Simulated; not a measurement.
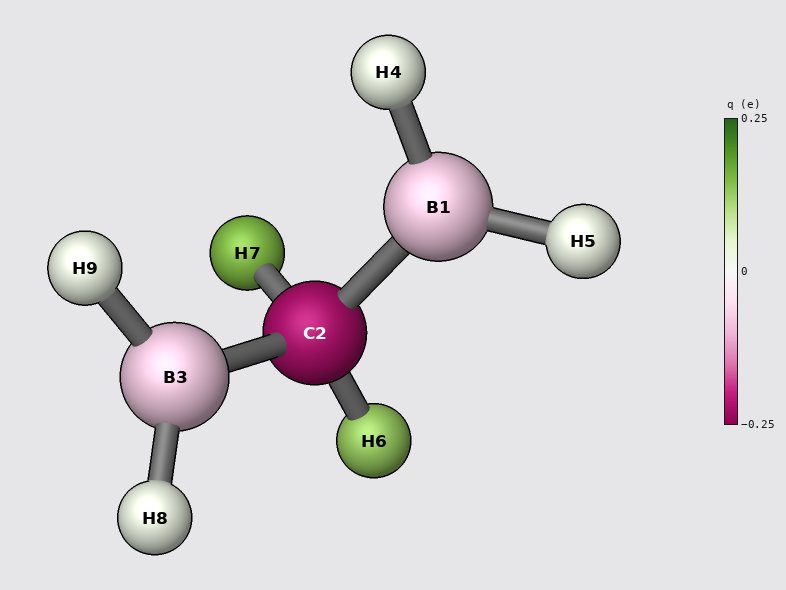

Atoms are coloured by their Mulliken charges. The geometry was computed by an optimisation with PBE0-D4/def2-TZVP. No frequency run is at hand to confirm it as a minimum. Level of theory: RKS PBE0-D4/def2-TZVP.

**Which atom carries the highest charge (most positive or least negative)?**

H7 (0.15 e).

**And the lowest?**

C2 (−0.22 e).

List the Mulliken charges.

| atom | value (e) |
| --- | --- |
| B1 | −0.07 |
| C2 | −0.22 |
| B3 | −0.07 |
| H4 | 0.02 |
| H5 | 0.02 |
| H6 | 0.13 |
| H7 | 0.15 |
| H8 | 0.02 |
| H9 | 0.02 |

Mulliken values depend strongly on the basis set and can even reverse the polarity of a bond.

Cost: a run of the PBE0-D4/def2-TZVP relaxation behind this (9 atoms in its input) needed 96 s of wall time on 2 threads of AMD EPYC. The host was shared, and the program was a development build.
